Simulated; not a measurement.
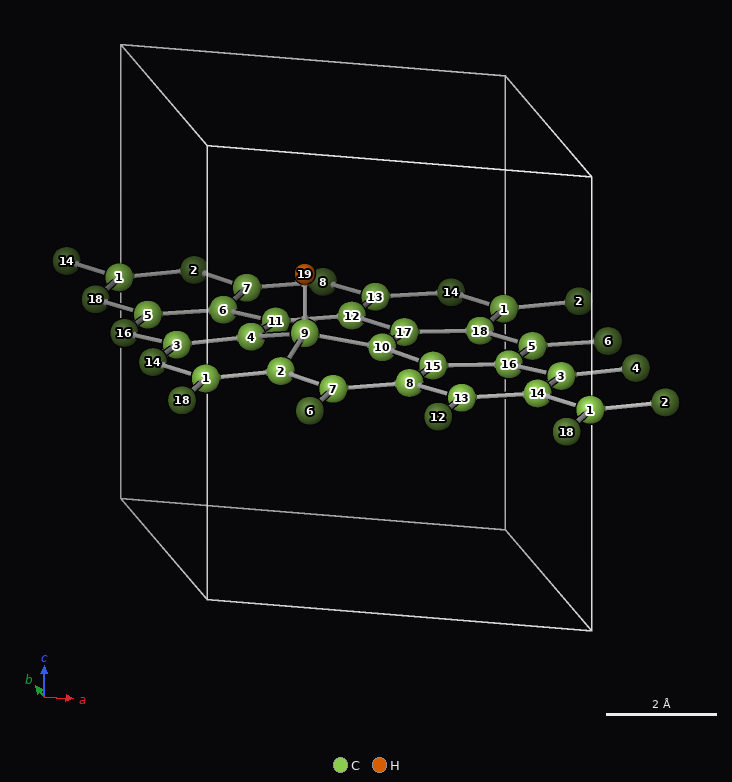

Figure 1. The input geometry (ball-and-stick view of the cell of the calculation, with the vacuum cut short, seen slightly off an axis; neighbours outside the cell are drawn fainter; atoms are numbered from 1 in the order of the input).

# C18H: nudged elastic band (part 1 of 3)

System: C18H (slab, 19 atoms in the cell).
Method: DFT PBE-D3(BJ), scalar-relativistic, plane waves, PAW, spin-polarised.

One setting was made poor on purpose. It belongs to a series of runs on one base structure; here: band between the two ends. Figures and captions count atoms from 1; the log counts them from 0 in places.

**Input**
```yaml
crystal:
  lattice:
    - [7.398, 0.0, 0.0]
    - [-3.699, 6.406856, 0.0]
    - [0.0, 0.0, 13.0]
  atoms:
    - { symbol: C, position: [-0.00472255, -0.00347652, 0.07228527] }
    - { symbol: C, position: [0.21457117, 0.10346488, 0.07734597], spin: 0.09 }
    - { symbol: C, position: [-0.00472382, 0.33154987, 0.07226986] }
    - { symbol: C, position: [0.21457345, 0.44390333, 0.07732774], spin: 0.09 }
    - { symbol: C, position: [-0.00529784, 0.66374895, 0.0670433] }
    - { symbol: C, position: [0.21636939, 0.77458386, 0.06798559] }
    - { symbol: C, position: [0.32692052, -0.00347805, 0.07231737] }
    - { symbol: C, position: [0.55034704, 0.10808791, 0.07465333], spin: 0.08 }
    - { symbol: C, position: [0.32806783, 0.33043879, 0.10417719] }
    - { symbol: C, position: [0.55497585, 0.44388775, 0.07727686], spin: 0.09 }
    - { symbol: C, position: [0.32692386, 0.66320097, 0.07230407] }
    - { symbol: C, position: [0.55034881, 0.77505588, 0.07465332], spin: 0.08 }
    - { symbol: C, position: [0.66137636, -0.0029132, 0.07449713] }
    - { symbol: C, position: [0.88340085, 0.10809721, 0.07462652], spin: 0.08 }
    - { symbol: C, position: [0.66193819, 0.33153875, 0.07224165] }
    - { symbol: C, position: [0.88387443, 0.44209143, 0.067947] }
    - { symbol: C, position: [0.66193967, 0.66319946, 0.07224395] }
    - { symbol: C, position: [0.88387555, 0.77458065, 0.06795278] }
    - { symbol: H, position: [0.32804775, 0.33042548, 0.19085151] }
magnetization:
  spin_polarized: true
basis:
  ecutwfc: 420.0
kpoints:
  mp_grid: { grid: [2, 2, 1] }
hamiltonian:
  xc: pbe
  dispersion: d3bj
scf:
  occupations: { method: fermi_dirac, width: 0.02 }
  lower_state_search: "off"
  max_iter: 69
neb:
  images: 3
  f_tol: 0.4
  max_iterations: 13
  order_check: false
  final_atoms:
    - { symbol: C, position: [-0.00529031, -0.0029132, 0.07449713] }
    - { symbol: C, position: [0.21673418, 0.10809721, 0.07462652] }
    - { symbol: C, position: [-0.00472848, 0.33153875, 0.07224165] }
    - { symbol: C, position: [0.21720776, 0.44209143, 0.067947] }
    - { symbol: C, position: [-0.004727, 0.66319946, 0.07224395] }
    - { symbol: C, position: [0.21720888, 0.77458065, 0.06795278] }
    - { symbol: C, position: [0.32861078, -0.00347652, 0.07228527] }
    - { symbol: C, position: [0.5479045, 0.10346488, 0.07734597] }
    - { symbol: C, position: [0.32860951, 0.33154987, 0.07226986] }
    - { symbol: C, position: [0.54790678, 0.44390333, 0.07732774] }
    - { symbol: C, position: [0.32803549, 0.66374895, 0.0670433] }
    - { symbol: C, position: [0.54970272, 0.77458386, 0.06798559] }
    - { symbol: C, position: [0.66025385, -0.00347805, 0.07231737] }
    - { symbol: C, position: [0.88368037, 0.10808791, 0.07465333] }
    - { symbol: C, position: [0.66140116, 0.33043879, 0.10417719] }
    - { symbol: C, position: [0.88830918, 0.44388775, 0.07727686] }
    - { symbol: C, position: [0.66025719, 0.66320097, 0.07230407] }
    - { symbol: C, position: [0.88368214, 0.77505588, 0.07465332] }
    - { symbol: H, position: [0.66138108, 0.33042548, 0.19085151] }
```

Launched with:
```bash
dft run input.yaml --threads 2 --pin off --max-ram 5120MiB --backend cpu --events-out ev --progress --plain --runs-dir out
```

**What the program printed**
```
Warning: neb: disabling space-group detection — the band's intermediate images generally break the endpoint symmetry, so no spatial operation reduces the k-mesh or symmetrises the density, except that a semilocal band can use its path's symmetry ahead of convergence; time reversal is kept, so that k and −k are solved as one point where they differ and the mesh holds both, and exact exchange and, on two spinor components, a DFT+U term hold to it where the run has them: on two components no moment then forms, and a state that bears one, which a typed moment (crystal.atoms[].spin; refused beside efield: under a hybrid functional) reaches, can lie lower, under hf by electronvolts; crystal.symmetry.detect: false (a key that needs symmetry detection or time reversal refuses this as the deck is read) with time_reversal: false beside it drops time reversal too
Engine: dft, x86_64-unknown-linux-gnu
Pseudopotentials: kind: paw
Pseudopotential: C, paw, valence charge 4, recommended cutoff 420 eV (normal), C.paw
Pseudopotential: H, paw, valence charge 1, recommended cutoff 420 eV (normal), H.paw
Functional definition: PBE
  parameter kappa = 0.804
  parameter beta = 0.06672455060314922
  exchange = pbe_x(kappa = kappa, mu = beta*pi^2/3)
  correlation = pbe_c(beta = beta)
parallel-image band execution: 2 concurrent image workers
NEB image 0
Crystal: 19 atoms, lattice volume = 616.173 Å³
Basis set: ecut = 420 eV, 12055 PW (Γ), exchange–correlation on 100×100×180 points (8 copies of the dense FFT grid, shifted against one another)
Bands: 56, of which v1, the nominal top of the filled ones, is band 37 counted from 1 (36 counted from 0)
Symmetry: 1 space group operations
k-points: 4
Non-local potential: C, projectors of the file, l = 0: 2, l = 1: 2, l = 2: 1
Non-local potential: H, projectors of the file, l = 0: 2, l = 1: 1
PAW form: soft (Blöchl's): semilocal exchange-correlation on the pseudo side does not see the compensation charge
PAW one-centre angular grid: C, 110 points (default); XC on 64 Gauss nodes
PAW one-centre angular grid: H, 110 points (default); XC on 64 Gauss nodes
Initial density: superposition of atomic densities (neutral atoms: chi_scale 0, normalization atom)
Starting moments: Σ|m| = 0.51 μB on 6 of 19 sites
Initial wavefunctions: pseudopotential atomic-orbital guess
Functional: x = pbe(κ = 0.804, μ = 0.2195149727645171), c = pbe(β = 0.06672455060314922)
SCF iter   1: F=—  HF=-4543.198888 eV  |F-HF|=—  |Δ(HF+E_count)|=         —  Δρ=3.39e-2 (↑3.30e-2 ↓3.39e-2)  dr2=2.63e1  dr2_m=8.47e-3  M=0.095 μB ∫|m|=0.185 μB  β_m=0.30  ethr=3.10e-3  ⟨swp⟩=9.8  Hψ=2754  notcnv=0  defer=38
preconditioner: auto → Resta (q_TF=auto, 1.912 Å⁻¹)  ε∞=1.6  [insulator: Δε(μ)=0.098 eV  Ē_g=16.145 eV  σ=0.020 eV  W_gap=0.84  n_scr=66 (ndim 8)  ℏωp=12.8 eV  f_vac=0.658  D(μ)=4.59/eV (n_scr^D=22)  ε∞_Penn≈1.6  vacuum switching on, ρ_ref=1.9e-2 e/Å³]
spin=Collinear: Resta preconditioning applied to the charge; magnetization (m = ρ↑ − ρ↓) channel mixes plain (no charge-response kernel on spin).
SCF iter   2: F=—  HF=-4536.589886 eV  |F-HF|=—  |Δ(HF+E_count)|=    6.61e0  Δρ=2.19e-2 (↑2.19e-2 ↓2.16e-2)  dr2=1.04e1  dr2_m=4.13e-2  M=0.900 μB ∫|m|=0.925 μB  β_m=1.00  ethr=3.10e-3  ⟨swp⟩=2.2  Hψ=866  notcnv=0  defer=112
SCF iter   3: F=—  HF=-4532.799517 eV  |F-HF|=—  |Δ(HF+E_count)|=    3.79e0  Δρ=5.92e-3 (↑5.01e-3 ↓5.92e-3)  dr2=5.31e-1  dr2_m=7.05e-3  M=1.048 μB ∫|m|=1.232 μB  β_m=1.00  ethr=3.10e-3  ⟨swp⟩=4.2  Hψ=930  notcnv=0  defer=109
SCF iter   4: F=—  HF=-4532.753978 eV  |F-HF|=—  |Δ(HF+E_count)|=   4.55e-2  Δρ=3.28e-3 (↑3.14e-3 ↓3.28e-3)  dr2=8.58e-2  dr2_m=8.91e-3  M=1.210 μB ∫|m|=1.583 μB  β_m=1.00  ethr=7.27e-4  ⟨swp⟩=2.8  Hψ=732  notcnv=0  defer=109
SCF iter   5: F=—  HF=-4532.773273 eV  |F-HF|=—  |Δ(HF+E_count)|=   1.93e-2  Δρ=1.47e-3 (↑1.47e-3 ↓1.27e-3)  dr2=1.25e-2  dr2_m=5.17e-3  M=1.089 μB ∫|m|=1.801 μB  β_m=1.00  ethr=1.17e-4  ⟨swp⟩=2.4  Hψ=636  notcnv=0  defer=110
SCF iter   6: F=—  HF=-4532.786720 eV  |F-HF|=—  |Δ(HF+E_count)|=   1.34e-2  Δρ=8.75e-4 (↑8.75e-4 ↓7.11e-4)  dr2=2.57e-3  dr2_m=2.73e-3  M=1.011 μB ∫|m|=1.972 μB  β_m=0.30  ethr=1.72e-5  ⟨swp⟩=2.8  Hψ=712  notcnv=0  defer=110
Mixer restart at iter 6: flushing history
spin-set hold released at iteration 6 (site moments contracting): the magnetisation degrees of freedom join the quasi-Newton model from the next iteration; the mixer history was flushed
SCF iter   7: F=—  HF=-4532.790743 eV  |F-HF|=—  |Δ(HF+E_count)|=   4.02e-3  Δρ=6.75e-4 (↑6.75e-4 ↓6.11e-4)  dr2=7.54e-4  dr2_m=1.98e-3  M=1.006 μB ∫|m|=2.003 μB  β_m=0.65  ethr=3.52e-6  ⟨swp⟩=2.1  Hψ=536  notcnv=0  defer=109
SCF iter   8: F=—  HF=-4532.797092 eV  |F-HF|=—  |Δ(HF+E_count)|=   6.35e-3  Δρ=3.39e-4 (↑3.39e-4 ↓2.50e-4)  dr2=1.26e-3  dr2_m=3.75e-4  M=1.001 μB ∫|m|=2.094 μB  β_m=0.60  ethr=1.03e-6  ⟨swp⟩=2.9  Hψ=721  notcnv=0  defer=109
SCF iter   9: F=—  HF=-4532.797376 eV  |F-HF|=—  |Δ(HF+E_count)|=   2.84e-4  Δρ=1.18e-4 (↑1.18e-4 ↓1.18e-4)  dr2=3.40e-5  dr2_m=7.08e-5  M=1.001 μB ∫|m|=2.135 μB  β_m=0.74  ethr=1.03e-6  ⟨swp⟩=2.4  Hψ=634  notcnv=0  defer=109
SCF iter  10: F=—  HF=-4532.797414 eV  |F-HF|=—  |Δ(HF+E_count)|=   3.79e-5  Δρ=5.46e-5 (↑5.29e-5 ↓5.46e-5)  dr2=3.11e-5  dr2_m=1.13e-5  M=1.001 μB ∫|m|=2.152 μB  β_m=0.71  ethr=4.65e-8  ⟨swp⟩=3.0  Hψ=872  notcnv=0  defer=109
SCF iter  11: F=—  HF=-4532.797427 eV  |F-HF|=—  |Δ(HF+E_count)|=   1.31e-5  Δρ=1.60e-5 (↑1.28e-5 ↓1.60e-5)  dr2=1.99e-6  dr2_m=9.61e-7  M=1.001 μB ∫|m|=2.161 μB  β_m=0.71  ethr=4.26e-8  ⟨swp⟩=2.0  Hψ=630  notcnv=0  defer=109
SCF iter  12: F=—  HF=-4532.797428 eV  |F-HF|=—  |Δ(HF+E_count)|=   1.34e-6  Δρ=6.27e-6 (↑6.27e-6 ↓5.03e-6)  dr2=7.74e-7  dr2_m=1.04e-7  M=1.001 μB ∫|m|=2.164 μB  β_m=0.64  ethr=2.72e-9  ⟨swp⟩=2.0  Hψ=631  notcnv=0  defer=109
iter 13 did not close the SCF: its close was put off for a magnetic moment that had not settled (scf_convergence_deferred on its scf_iter line)
SCF iter  13: F=-4532.797428 eV  HF=-4532.797428 eV  |F-HF|=2.78e-8  |Δ(HF+E_count)|=   4.93e-8  Δρ=2.74e-6 (↑2.74e-6 ↓2.20e-6)  dr2=1.88e-8  dr2_m=3.11e-8  M=1.001 μB ∫|m|=2.164 μB  β_m=0.71  ethr=1.37e-10  ⟨swp⟩=3.0  Hψ=1602  notcnv=0
iter 14 did not close the SCF: its close was put off for a magnetic moment that had not settled (scf_convergence_deferred on its scf_iter line)
SCF iter  14: F=-4532.797428 eV  HF=-4532.797428 eV  |F-HF|=5.56e-10  |Δ(HF+E_count)|=   4.74e-8  Δρ=1.09e-6 (↑7.06e-7 ↓1.09e-6)  dr2=5.54e-9  dr2_m=3.66e-9  M=1.001 μB ∫|m|=2.164 μB  β_m=0.69  ethr=2.57e-11  ⟨swp⟩=1.9  Hψ=1290  notcnv=0
SCF iter  15: F=-4532.797428 eV  HF=-4532.797428 eV  |F-HF|=2.55e-10  |Δ(HF+E_count)|=   3.46e-9  Δρ=2.91e-7 (↑2.91e-7 ↓2.26e-7)  dr2=2.03e-10  dr2_m=3.29e-10  M=1.001 μB ∫|m|=2.164 μB  ethr=7.59e-12  ⟨swp⟩=1.1  Hψ=1112  notcnv=0
SCF 1 converged in 15 iterations: F = -4532.797428 eV  dr2 = 2.03e-10
  greatest PAW one-centre occupation: 0.676 electrons in one spin orbital (limit 2), on the C atom at site 6 (counted from 0), in its partial waves of l = 0
NSCF: frozen V_eff on 4 k-points
NEB image 4
SCF iter   1: F=—  HF=-4543.197940 eV  |F-HF|=—  |Δ(HF+E_count)|=         —  Δρ=3.40e-2 (↑3.29e-2 ↓3.40e-2)  dr2=2.63e1  dr2_m=9.44e-3  M=0.071 μB ∫|m|=0.166 μB  β_m=0.30  ethr=3.10e-3  ⟨swp⟩=8.9  Hψ=2562  notcnv=0  defer=40
preconditioner: auto → Resta (q_TF=auto, 1.912 Å⁻¹)  ε∞=1.6  [insulator: Δε(μ)=0.102 eV  Ē_g=16.146 eV  σ=0.020 eV  W_gap=0.85  n_scr=66 (ndim 8)  ℏωp=12.8 eV  f_vac=0.658  D(μ)=3.57/eV (n_scr^D=10)  ε∞_Penn≈1.6  vacuum switching on, ρ_ref=1.9e-2 e/Å³]
spin=Collinear: Resta preconditioning applied to the charge; magnetization (m = ρ↑ − ρ↓) channel mixes plain (no charge-response kernel on spin).
SCF iter   2: F=—  HF=-4536.586097 eV  |F-HF|=—  |Δ(HF+E_count)|=    6.61e0  Δρ=2.18e-2 (↑2.18e-2 ↓2.17e-2)  dr2=1.04e1  dr2_m=3.22e-2  M=0.769 μB ∫|m|=0.801 μB  β_m=0.30  ethr=3.10e-3  ⟨swp⟩=2.2  Hψ=867  notcnv=0  defer=112
preconditioner: auto → LDOS  [metal: Δε(μ)=0.039 eV  Ē_g=15.685 eV  σ=0.020 eV  W_gap=0.45  n_scr=66 (ndim 8)  ℏωp=12.8 eV  f_vac=0.670  D(μ)=24.26/eV (n_scr^D=208)]
spin=Collinear: LDOS preconditioning applied to the charge; magnetization (m = ρ↑ − ρ↓) channel mixes plain (no charge-response kernel on spin).
SCF iter   3: F=—  HF=-4533.008246 eV  |F-HF|=—  |Δ(HF+E_count)|=    3.58e0  Δρ=8.15e-3 (↑7.70e-3 ↓8.15e-3)  dr2=1.91e0  dr2_m=6.79e-3  M=0.079 μB ∫|m|=0.212 μB  β_m=0.30  ethr=3.10e-3  ⟨swp⟩=3.2  Hψ=758  notcnv=0  defer=112
SCF iter   4: F=—  HF=-4532.819675 eV  |F-HF|=—  |Δ(HF+E_count)|=   1.89e-1  Δρ=5.70e-3 (↑5.70e-3 ↓5.33e-3)  dr2=1.06e0  dr2_m=1.46e-3  M=0.284 μB ∫|m|=0.375 μB  β_m=0.30  ethr=2.61e-3  ⟨swp⟩=1.8  Hψ=544  notcnv=0  defer=108
[...]
Mixer restart at iter 8: flushing history
spin-set hold released at iteration 8 (site moments contracting): the magnetisation degrees of freedom join the quasi-Newton model from the next iteration; the mixer history was flushed
  greatest PAW one-centre occupation: 0.676 electrons in one spin orbital (limit 2), on the C atom at site 12 (counted from 0), in its partial waves of l = 0
NSCF: frozen V_eff on 4 k-points
NEB end point (image 0): max|allowed force component| = 7.930e-3 eV/Å (the criterion of neb.relax_end_points is 8.000e-2)
NEB end point (image 4): max|allowed force component| = 7.949e-3 eV/Å (the criterion of neb.relax_end_points is 8.000e-2)
```

Cost: the PBE-D3(BJ) path search behind this (19 atoms in its input) took 7.8 min on 2 threads of Intel Xeon Platinum 8488C (Sapphire Rapids). The host was shared, and the program was a development build.
